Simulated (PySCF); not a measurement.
# AsH₄F, a complex of two parts: interaction energy, part 3 of 4

PySCF 2.14.0. Atoms count from 0, parts from 1.

### 7 Coupled-cluster interaction energy: CCSD(T) and MP2, 4.42 Å

Job settings and geometry (Å):

```
{"job": {"kind": "intercc", "basis": "aug-cc-pVDZ", "basis_mid": "aug-cc-pVTZ", "basis_large": "aug-cc-pVQZ"}, "charge": 0, "multiplicity": 1, "parts": [{"atoms": "0-1", "charge": 0, "multiplicity": 1}, {"atoms": "2-5", "charge": 0, "multiplicity": 1}]}
F      0.156994     0.493819    -0.330089
H     -0.395955    -0.195781    -0.589704
As    -0.597556    -0.277231     3.959262
H     -1.730423     0.444652     3.245239
H     -1.555290    -0.891088     4.973275
H     -0.714548    -1.489779     3.045026
```

With the program's defaults for keys left out, this is: CCSD(T)/aug-cc-pVDZ and MP2/aug-cc-pVTZ, aug-cc-pVQZ counterpoise interaction energy, frozen core, gas phase.

Standard output:

```text
part 1, own basis, geometry of the cluster: E = -100.0608622559 (as before)

part 2, own basis, geometry of the cluster: E = -2235.9735200249 (as before)

part 1, own basis, relaxed alone: E = -100.0608781787 (as before)

part 2, own basis, relaxed alone: E = -2235.9735664766 (as before)

cluster
final grid: 6016 points
cycle   1  E = -2336.0345177473  dE = -6.040e-05  |g| = 2.589e-03  |ddm| = 7.582e-02
cycle   2  E = -2336.0345212259  dE = -3.479e-06  |g| = 8.318e-04  |ddm| = 1.267e-02
cycle   3  E = -2336.0345216190  dE = -3.931e-07  |g| = 3.536e-04  |ddm| = 2.854e-03
cycle   4  E = -2336.0345216930  dE = -7.397e-08  |g| = 9.251e-05  |ddm| = 1.421e-03
cycle   5  E = -2336.0345217007  dE = -7.664e-09  |g| = 2.436e-05  |ddm| = 4.158e-04
cycle   6  E = -2336.0345217012  dE = -5.157e-10  |g| = 9.520e-06  |ddm| = 1.089e-04
converged SCF energy = -2336.0345217012

part 1 in the basis of the cluster
final grid: 6016 points
cycle   1  E = -100.0608748113  dE = -1.260e-05  |g| = 6.674e-04  |ddm| = 6.345e-02
cycle   2  E = -100.0608749966  dE = -1.853e-07  |g| = 9.627e-05  |ddm| = 8.475e-03
cycle   3  E = -100.0608750013  dE = -4.685e-09  |g| = 8.491e-06  |ddm| = 1.494e-03
cycle   4  E = -100.0608750013  dE = -3.863e-11  |g| = 1.238e-06  |ddm| = 7.714e-05
converged SCF energy = -100.0608750013

part 2 in the basis of the cluster
final grid: 6016 points
cycle   1  E = -2235.9735242667  dE = -3.971e-06  |g| = 2.996e-04  |ddm| = 3.814e-02
cycle   2  E = -2235.9735243098  dE = -4.309e-08  |g| = 3.705e-05  |ddm| = 3.809e-03
cycle   3  E = -2235.9735243106  dE = -8.372e-10  |g| = 6.263e-06  |ddm| = 5.243e-04
converged SCF energy = -2235.9735243106

Interaction energy (kcal/mol)
  counterpoise       -0.226
  uncorrected        -0.340
  dispersion part     0.000
  deformation         0.031
  binding            -0.195

Decomposition of the uncorrected value (kcal/mol)
  electrostatic      -0.082
  Pauli               0.035
  orbital            -0.040
  dispersion          0.000
  correlation        -0.252

Charge of each part in the cluster: 0.000 -0.000
part 1, own basis, geometry of the cluster: E = -100.0683314223 (as before)

part 2, own basis, geometry of the cluster: E = -2235.9770692957 (as before)

part 1, own basis, relaxed alone: E = -100.0683486116 (as before)

part 2, own basis, relaxed alone: E = -2235.9771181669 (as before)

cluster
final grid: 6016 points
cycle   1  E = -2336.0455324801  dE = -5.333e-05  |g| = 2.709e-03  |ddm| = 8.924e-02
cycle   2  E = -2336.0455358934  dE = -3.413e-06  |g| = 9.049e-04  |ddm| = 1.328e-02
cycle   3  E = -2336.0455362844  dE = -3.909e-07  |g| = 3.879e-04  |ddm| = 3.443e-03
cycle   4  E = -2336.0455363669  dE = -8.258e-08  |g| = 1.155e-04  |ddm| = 1.367e-03
cycle   5  E = -2336.0455363770  dE = -1.001e-08  |g| = 2.509e-05  |ddm| = 4.803e-04
cycle   6  E = -2336.0455363776  dE = -6.289e-10  |g| = 6.402e-06  |ddm| = 1.301e-04
converged SCF energy = -2336.0455363776

part 1 in the basis of the cluster
final grid: 6016 points
cycle   1  E = -100.0683401794  dE = -8.789e-06  |g| = 5.184e-04  |ddm| = 7.387e-02
cycle   2  E = -100.0683402811  dE = -1.017e-07  |g| = 6.895e-05  |ddm| = 6.299e-03
cycle   3  E = -100.0683402835  dE = -2.354e-09  |g| = 6.420e-06  |ddm| = 8.184e-04
cycle   4  E = -100.0683402835  dE = -2.214e-11  |g| = 2.098e-06  |ddm| = 4.447e-05
converged SCF energy = -100.0683402835

part 2 in the basis of the cluster
final grid: 6016 points
cycle   1  E = -2235.9770704216  dE = -7.658e-07  |g| = 1.258e-04  |ddm| = 3.186e-02
cycle   2  E = -2235.9770704286  dE = -6.967e-09  |g| = 1.458e-05  |ddm| = 3.228e-03
cycle   3  E = -2235.9770704287  dE = -1.314e-10  |g| = 1.929e-06  |ddm| = 4.558e-04
converged SCF energy = -2235.9770704287

Interaction energy (kcal/mol)
  counterpoise       -0.231
  uncorrected        -0.304
  dispersion part     0.000
  deformation         0.041
  binding            -0.190

Decomposition of the uncorrected value (kcal/mol)
  electrostatic      -0.084
  Pauli               0.035
  orbital            -0.036
  dispersion          0.000
  correlation        -0.219

Charge of each part in the cluster: 0.000 -0.000
part 1 in the basis of the cluster: E(HF) = -100.033309691  E2 = -0.222612968  E(CCSD corr) = -0.226295189  (T) = -0.004177017
part 2 in the basis of the cluster: E(HF) = -2235.900193226  E2 = -0.153140105  E(CCSD corr) = -0.180230733  (T) = -0.005217636
cluster: E(HF) = -2335.933608304  E2 = -0.375979838  E(CCSD corr) = -0.406745204  (T) = -0.009428158

Counterpoise interaction energy (kcal/mol)
  hf_small                  -0.066
  mp2_small                 -0.208
  ccsd_small                -0.204
  ccsdt_small               -0.225
  hf_large                  -0.079
  mp2_large                 -0.231
  hf_middle                 -0.077
  mp2_middle                -0.226
  scs_mp2_large             -0.199
  mp2_limit                 -0.233
  ccsdt_less_mp2            -0.016
  ccsdt_limit_estimate      -0.249
  bsse_mp2_large             0.073
```

Wall time 97 s (1 thread of Arm Neoverse V1, shared host); peak memory 1.1 GiB.

Contacts at this geometry (a selection, picked against the atoms' radii; other short pairs can be missing):

| atoms | distance (Å) | kind (by distance and angle) | angle (°) |
| --- | --- | --- | --- |
| F0···As2 | 4.42 | beyond van der Waals contact | – |

```
                 method  interaction energy (kcal/mol)  from CCSD(T), limit estimate (kcal/mol)
         HF/aug-cc-pVDZ                         -0.066                                   +0.183
        MP2/aug-cc-pVDZ                         -0.208                                   +0.041
       CCSD/aug-cc-pVDZ                         -0.204                                   +0.045
    CCSD(T)/aug-cc-pVDZ                         -0.225                                   +0.024
         HF/aug-cc-pVQZ                         -0.079                                   +0.170
        MP2/aug-cc-pVQZ                         -0.231                                   +0.018
    SCS-MP2/aug-cc-pVQZ                         -0.199                                   +0.050
      MP2, extrapolated                         -0.233                                   +0.016
CCSD(T), limit estimate                         -0.249                                        0
```

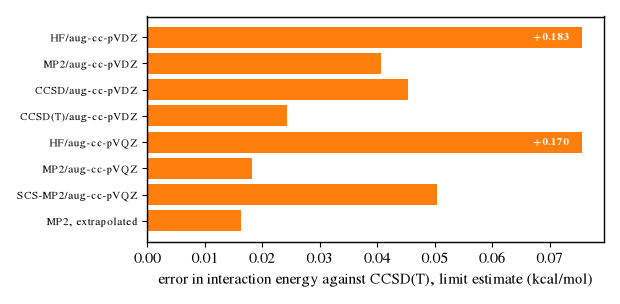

Error of each method against CCSD(T), limit estimate. Bars with a number in them are cut short.

### 8 Coupled-cluster interaction energy: CCSD(T) and MP2, 3.18 Å

The job, as its differences from that of step 7:

```diff
@@ -3,5 +3,5 @@
 H     -0.395955    -0.195781    -0.589704
-As    -0.597556    -0.277231     3.959262
-H     -1.730423     0.444652     3.245239
-H     -1.555290    -0.891088     4.973275
-H     -0.714548    -1.489779     3.045026
+As    -0.386282    -0.061337     2.758244
+H     -1.519149     0.660546     2.044221
+H     -1.344016    -0.675194     3.772257
+H     -0.503274    -1.273885     1.844008
```

With the program's defaults for keys left out, this is: CCSD(T)/aug-cc-pVDZ and MP2/aug-cc-pVTZ, aug-cc-pVQZ counterpoise interaction energy, frozen core, gas phase.

Standard output:

```text
part 1, own basis, geometry of the cluster: E = -100.0608622559 (as before)

part 2, own basis, geometry of the cluster: E = -2235.9735200249 (as before)

part 1, own basis, relaxed alone: E = -100.0608781787 (as before)

part 2, own basis, relaxed alone: E = -2235.9735664766 (as before)

cluster
final grid: 6016 points
cycle   1  E = -2336.0331854105  dE = -7.816e-04  |g| = 1.017e-02  |ddm| = 2.029e-01
cycle   2  E = -2336.0332306041  dE = -4.519e-05  |g| = 4.231e-03  |ddm| = 3.407e-02
cycle   3  E = -2336.0332359976  dE = -5.394e-06  |g| = 1.671e-03  |ddm| = 7.625e-03
cycle   4  E = -2336.0332373497  dE = -1.352e-06  |g| = 3.583e-04  |ddm| = 4.712e-03
cycle   5  E = -2336.0332374396  dE = -8.994e-08  |g| = 1.168e-04  |ddm| = 1.165e-03
cycle   6  E = -2336.0332374465  dE = -6.895e-09  |g| = 3.419e-05  |ddm| = 3.106e-04
cycle   7  E = -2336.0332374472  dE = -6.489e-10  |g| = 8.496e-06  |ddm| = 9.961e-05
converged SCF energy = -2336.0332374472

part 1 in the basis of the cluster
final grid: 6016 points
cycle   1  E = -100.0609478127  dE = -8.560e-05  |g| = 1.871e-03  |ddm| = 1.649e-01
cycle   2  E = -100.0609487870  dE = -9.743e-07  |g| = 2.267e-04  |ddm| = 1.820e-02
cycle   3  E = -100.0609488057  dE = -1.865e-08  |g| = 2.465e-05  |ddm| = 2.569e-03
cycle   4  E = -100.0609488059  dE = -1.956e-10  |g| = 1.255e-05  |ddm| = 1.080e-04
converged SCF energy = -100.0609488059

part 2 in the basis of the cluster
final grid: 6016 points
cycle   1  E = -2235.9735332123  dE = -1.375e-05  |g| = 6.307e-04  |ddm| = 6.224e-02
cycle   2  E = -2235.9735333415  dE = -1.292e-07  |g| = 8.352e-05  |ddm| = 6.646e-03
cycle   3  E = -2235.9735333440  dE = -2.421e-09  |g| = 2.784e-05  |ddm| = 1.029e-03
cycle   4  E = -2235.9735333440  dE = -8.458e-11  |g| = 3.138e-06  |ddm| = 8.747e-05
converged SCF energy = -2235.9735333440

Interaction energy (kcal/mol)
  counterpoise       -0.261
  uncorrected        -0.802
  dispersion part     0.000
  deformation         0.031
  binding            -0.230

Decomposition of the uncorrected value (kcal/mol)
  electrostatic      -1.513
  Pauli               2.754
  orbital            -0.523
  dispersion          0.000
  correlation        -1.520

Charge of each part in the cluster: 0.004 -0.004
part 1, own basis, geometry of the cluster: E = -100.0683314223 (as before)

part 2, own basis, geometry of the cluster: E = -2235.9770692957 (as before)

part 1, own basis, relaxed alone: E = -100.0683486116 (as before)

part 2, own basis, relaxed alone: E = -2235.9771181669 (as before)

cluster
final grid: 6016 points
cycle   1  E = -2336.0441679297  dE = -6.997e-04  |g| = 1.039e-02  |ddm| = 1.971e-01
cycle   2  E = -2336.0442122920  dE = -4.436e-05  |g| = 4.425e-03  |ddm| = 3.323e-02
cycle   3  E = -2336.0442177842  dE = -5.492e-06  |g| = 1.711e-03  |ddm| = 9.550e-03
cycle   4  E = -2336.0442191965  dE = -1.412e-06  |g| = 3.711e-04  |ddm| = 4.905e-03
cycle   5  E = -2336.0442192953  dE = -9.882e-08  |g| = 1.001e-04  |ddm| = 1.327e-03
cycle   6  E = -2336.0442193020  dE = -6.704e-09  |g| = 3.611e-05  |ddm| = 3.823e-04
cycle   7  E = -2336.0442193025  dE = -4.820e-10  |g| = 9.907e-06  |ddm| = 9.113e-05
converged SCF energy = -2336.0442193025

part 1 in the basis of the cluster
final grid: 6016 points
cycle   1  E = -100.0683835552  dE = -5.213e-05  |g| = 1.515e-03  |ddm| = 1.636e-01
cycle   2  E = -100.0683841325  dE = -5.773e-07  |g| = 1.820e-04  |ddm| = 1.400e-02
cycle   3  E = -100.0683841431  dE = -1.062e-08  |g| = 1.972e-05  |ddm| = 1.688e-03
cycle   4  E = -100.0683841432  dE = -1.243e-10  |g| = 9.773e-06  |ddm| = 8.955e-05
converged SCF energy = -100.0683841432

part 2 in the basis of the cluster
final grid: 6016 points
cycle   1  E = -2235.9770715261  dE = -2.826e-06  |g| = 2.668e-04  |ddm| = 5.799e-02
cycle   2  E = -2235.9770715459  dE = -1.978e-08  |g| = 2.792e-05  |ddm| = 5.348e-03
cycle   3  E = -2235.9770715462  dE = -3.097e-10  |g| = 4.260e-06  |ddm| = 6.963e-04
converged SCF energy = -2235.9770715462

Interaction energy (kcal/mol)
  counterpoise       -0.336
  uncorrected        -0.715
  dispersion part     0.000
  deformation         0.041
  binding            -0.295

Decomposition of the uncorrected value (kcal/mol)
  electrostatic      -1.490
  Pauli               2.703
  orbital            -0.471
  dispersion          0.000
  correlation        -1.456

Charge of each part in the cluster: 0.004 -0.004
part 1 in the basis of the cluster: E(HF) = -100.033455383  E2 = -0.222799484  E(CCSD corr) = -0.226484555  (T) = -0.004224144
part 2 in the basis of the cluster: E(HF) = -2235.900331168  E2 = -0.153650275  E(CCSD corr) = -0.180723084  (T) = -0.005255661
cluster: E(HF) = -2335.932513488  E2 = -0.377737585  E(CCSD corr) = -0.408376944  (T) = -0.009696442

Counterpoise interaction energy (kcal/mol)
  hf_small                   0.799
  mp2_small                 -0.009
  ccsd_small                 0.065
  ccsdt_small               -0.071
  hf_large                   0.776
  mp2_large                 -0.336
  hf_middle                  0.781
  mp2_middle                -0.261
  scs_mp2_large             -0.083
  mp2_limit                 -0.386
  ccsdt_less_mp2            -0.062
  ccsdt_limit_estimate      -0.448
  bsse_mp2_large             0.379
```

Wall time 1.7 min (1 thread of Arm Neoverse V1, shared host); peak memory 1.1 GiB.

Contacts at this geometry (a selection, picked against the atoms' radii; other short pairs can be missing):

| atoms | distance (Å) | kind (by distance and angle) | angle (°) |
| --- | --- | --- | --- |
| F0···As2 | 3.19 | inside the van der Waals sum | – |

Differences are taken before rounding.

| method | interaction energy (kcal/mol) | from CCSD(T), limit estimate (kcal/mol) |
| --- | --- | --- |
| HF/aug-cc-pVDZ | 0.80 | +1.25 |
| MP2/aug-cc-pVDZ | -0.01 | +0.44 |
| CCSD/aug-cc-pVDZ | 0.07 | +0.51 |
| CCSD(T)/aug-cc-pVDZ | -0.07 | +0.38 |
| HF/aug-cc-pVQZ | 0.78 | +1.22 |
| MP2/aug-cc-pVQZ | -0.34 | +0.11 |
| SCS-MP2/aug-cc-pVQZ | -0.08 | +0.36 |
| MP2, extrapolated | -0.39 | +0.06 |
| CCSD(T), limit estimate | -0.45 | 0 |

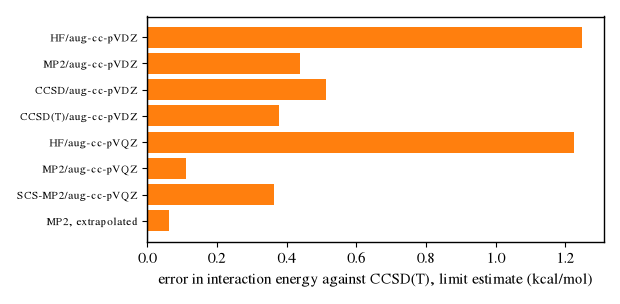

Deviations from CCSD(T), limit estimate, method by method.

### 9 Coupled-cluster interaction energy: CCSD(T) and MP2, 5.31 Å

The job, as its differences from that of step 8:

```diff
@@ -3,5 +3,5 @@
 H     -0.395955    -0.195781    -0.589704
-As    -0.386282    -0.061337     2.758244
-H     -1.519149     0.660546     2.044221
-H     -1.344016    -0.675194     3.772257
-H     -0.503274    -1.273885     1.844008
+As    -0.748466    -0.431441     4.817133
+H     -1.881333     0.290442     4.103110
+H     -1.706200    -1.045298     5.831146
+H     -0.865458    -1.643989     3.902896
```

Method: CCSD(T)/aug-cc-pVDZ and MP2/aug-cc-pVTZ, aug-cc-pVQZ counterpoise interaction energy, frozen core, gas phase.

Standard output:

```text
part 1, own basis, geometry of the cluster: E = -100.0608622559 (as before)

part 2, own basis, geometry of the cluster: E = -2235.9735200249 (as before)

part 1, own basis, relaxed alone: E = -100.0608781787 (as before)

part 2, own basis, relaxed alone: E = -2235.9735664766 (as before)

cluster
final grid: 6016 points
cycle   1  E = -2336.0344164606  dE = -1.743e-05  |g| = 1.378e-03  |ddm| = 7.355e-02
cycle   2  E = -2336.0344174372  dE = -9.766e-07  |g| = 4.410e-04  |ddm| = 8.202e-03
cycle   3  E = -2336.0344175494  dE = -1.122e-07  |g| = 1.833e-04  |ddm| = 1.530e-03
cycle   4  E = -2336.0344175717  dE = -2.233e-08  |g| = 4.989e-05  |ddm| = 8.283e-04
cycle   5  E = -2336.0344175741  dE = -2.357e-09  |g| = 1.164e-05  |ddm| = 2.608e-04
cycle   6  E = -2336.0344175742  dE = -1.392e-10  |g| = 3.841e-06  |ddm| = 6.153e-05
converged SCF energy = -2336.0344175742

part 1 in the basis of the cluster
final grid: 6016 points
cycle   1  E = -100.0608664664  dE = -4.251e-06  |g| = 3.184e-04  |ddm| = 6.696e-02
cycle   2  E = -100.0608665140  dE = -4.761e-08  |g| = 3.850e-05  |ddm| = 6.146e-03
cycle   3  E = -100.0608665148  dE = -7.960e-10  |g| = 3.203e-06  |ddm| = 7.077e-04
converged SCF energy = -100.0608665148

part 2 in the basis of the cluster
final grid: 6016 points
cycle   1  E = -2235.9735215751  dE = -1.339e-06  |g| = 1.578e-04  |ddm| = 2.061e-02
cycle   2  E = -2235.9735215901  dE = -1.500e-08  |g| = 1.913e-05  |ddm| = 1.862e-03
cycle   3  E = -2235.9735215904  dE = -2.792e-10  |g| = 1.952e-06  |ddm| = 2.364e-04
converged SCF energy = -2235.9735215904

Interaction energy (kcal/mol)
  counterpoise       -0.064
  uncorrected        -0.107
  dispersion part     0.000
  deformation         0.031
  binding            -0.033

Decomposition of the uncorrected value (kcal/mol)
  electrostatic      -0.012
  Pauli               0.001
  orbital            -0.012
  dispersion          0.000
  correlation        -0.085

Charge of each part in the cluster: 0.000 -0.000
part 1, own basis, geometry of the cluster: E = -100.0683314223 (as before)

part 2, own basis, geometry of the cluster: E = -2235.9770692957 (as before)

part 1, own basis, relaxed alone: E = -100.0683486116 (as before)

part 2, own basis, relaxed alone: E = -2235.9771181669 (as before)

cluster
final grid: 6016 points
cycle   1  E = -2336.0454349752  dE = -1.523e-05  |g| = 1.477e-03  |ddm| = 5.669e-02
cycle   2  E = -2336.0454359711  dE = -9.958e-07  |g| = 4.894e-04  |ddm| = 8.334e-03
cycle   3  E = -2336.0454360848  dE = -1.137e-07  |g| = 2.041e-04  |ddm| = 1.959e-03
cycle   4  E = -2336.0454361094  dE = -2.461e-08  |g| = 6.399e-05  |ddm| = 7.678e-04
cycle   5  E = -2336.0454361125  dE = -3.150e-09  |g| = 1.326e-05  |ddm| = 2.749e-04
cycle   6  E = -2336.0454361127  dE = -1.837e-10  |g| = 2.945e-06  |ddm| = 8.257e-05
converged SCF energy = -2336.0454361127

part 1 in the basis of the cluster
final grid: 6016 points
cycle   1  E = -100.0683342036  dE = -2.808e-06  |g| = 2.957e-04  |ddm| = 5.070e-02
cycle   2  E = -100.0683342436  dE = -4.005e-08  |g| = 4.196e-05  |ddm| = 5.419e-03
cycle   3  E = -100.0683342446  dE = -9.682e-10  |g| = 3.651e-06  |ddm| = 9.019e-04
converged SCF energy = -100.0683342446

part 2 in the basis of the cluster
final grid: 6016 points
cycle   1  E = -2235.9770698774  dE = -3.038e-07  |g| = 7.373e-05  |ddm| = 1.796e-02
cycle   2  E = -2235.9770698805  dE = -3.086e-09  |g| = 8.883e-06  |ddm| = 1.781e-03
cycle   3  E = -2235.9770698806  dE = -6.776e-11  |g| = 1.568e-06  |ddm| = 2.428e-04
converged SCF energy = -2235.9770698806

Interaction energy (kcal/mol)
  counterpoise       -0.065
  uncorrected        -0.095
  dispersion part     0.000
  deformation         0.041
  binding            -0.024

Decomposition of the uncorrected value (kcal/mol)
  electrostatic      -0.013
  Pauli               0.001
  orbital            -0.010
  dispersion          0.000
  correlation        -0.073

Charge of each part in the cluster: 0.000 -0.000
part 1 in the basis of the cluster: E(HF) = -100.033287199  E2 = -0.222562177  E(CCSD corr) = -0.226244992  (T) = -0.004165702
part 2 in the basis of the cluster: E(HF) = -2235.900173371  E2 = -0.153029219  E(CCSD corr) = -0.180124935  (T) = -0.005210586
cluster: E(HF) = -2335.933481278  E2 = -0.375669137  E(CCSD corr) = -0.406448344  (T) = -0.009386692

Counterpoise interaction energy (kcal/mol)
  hf_small                  -0.013
  mp2_small                 -0.062
  ccsd_small                -0.062
  ccsdt_small               -0.069
  hf_large                  -0.020
  mp2_large                 -0.065
  hf_middle                 -0.018
  mp2_middle                -0.064
  scs_mp2_large             -0.057
  mp2_limit                 -0.064
  ccsdt_less_mp2            -0.007
  ccsdt_limit_estimate      -0.071
  bsse_mp2_large             0.030
```

It took 96 s on 1 thread of Arm Neoverse V1, shared host; peak memory 1.1 GiB.

Contacts at this geometry (a selection, picked against the atoms' radii; other short pairs can be missing):

```csv
atoms,distance (Å),kind (by distance and angle),angle (°)
F0···As2,5.31,beyond van der Waals contact,–
```

Differences are taken before rounding.

```csv
method,interaction energy (kcal/mol),"from CCSD(T), limit estimate (kcal/mol)"
HF/aug-cc-pVDZ,-0.013,+0.058
MP2/aug-cc-pVDZ,-0.062,+0.009
CCSD/aug-cc-pVDZ,-0.062,+0.008
CCSD(T)/aug-cc-pVDZ,-0.069,+0.002
HF/aug-cc-pVQZ,-0.020,+0.051
MP2/aug-cc-pVQZ,-0.065,+0.006
SCS-MP2/aug-cc-pVQZ,-0.057,+0.014
"MP2, extrapolated",-0.064,+0.007
"CCSD(T), limit estimate",-0.071,0
```

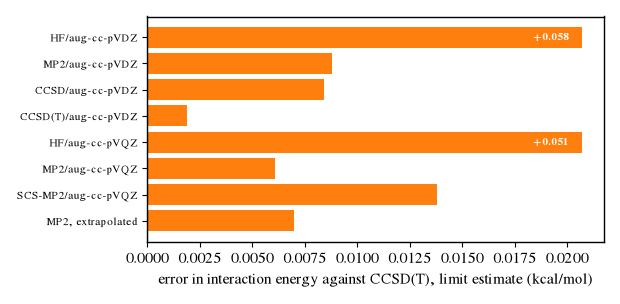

Error of each method against CCSD(T), limit estimate. Bars with a number in them are cut short.

(Part 3 of 4 ends here.)
